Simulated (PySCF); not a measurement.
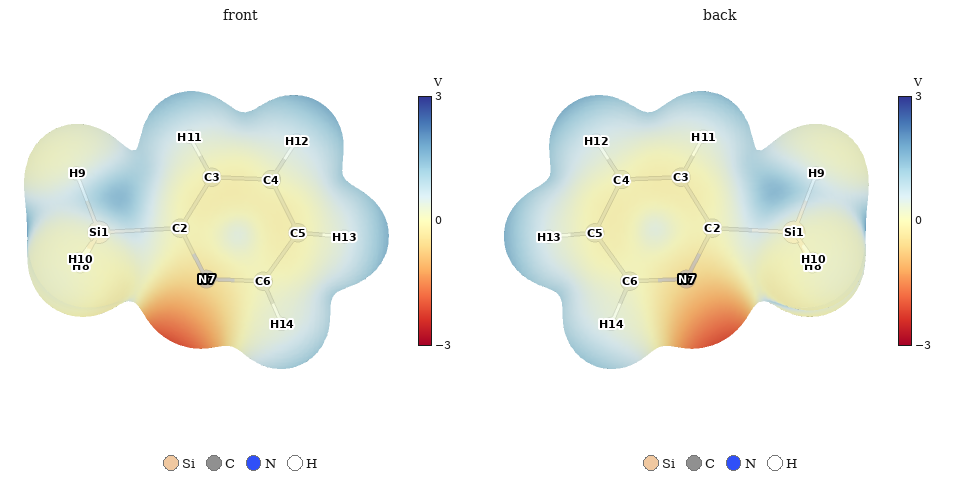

C5H7NSi (SMILES [SiH3]c1ccccn1). The electrostatic potential painted on the density surface at 0.004 e/bohr³, seen from the front and from behind; the colour scale runs from red (negative) to blue (positive).

Geometry: GFN2-xTB.

Computed with PBE0/pcSseg-1, SCF density, gas phase, non-relativistic in PySCF 2.14.0.

```xyz
14

Si    2.4728   -0.2253    0.0222
C     0.5853   -0.0906   -0.0026
C    -0.1231    1.0972    0.1551
C    -1.5072    1.0732    0.1221
C    -2.1466   -0.1409   -0.0706
C    -1.3591   -1.2735   -0.2202
N    -0.0408   -1.2511   -0.1869
H     2.9252   -0.7554   -1.2628
H     3.0188    1.1203    0.2325
H     2.8689   -1.1065    1.1192
H     0.4118    2.0241    0.3024
H    -2.0778    1.9836    0.2445
H    -3.2235   -0.2069   -0.1036
H    -1.8054   -2.2487   -0.3732
```

Q: Which sites attract a positive test charge, and which a negative one?

A: A positive charge is drawn to the negative regions and a negative charge to the positive ones. The most negative region (about −2.0 V) lies over N7, the most positive (about +1.7 V) over Si1. N7 is a likely acceptor of a hydrogen bond.

Q: How polar is the molecule by this calculation?

A: Its dipole moment is 2.28 D.

Run time: the PBE0/pcSseg-1 NMR shielding run behind this (14 atoms in its input) needed 37 s of wall time on one thread of Arm Neoverse N1, with a peak memory of 0.73 GiB. The host was shared with other jobs.
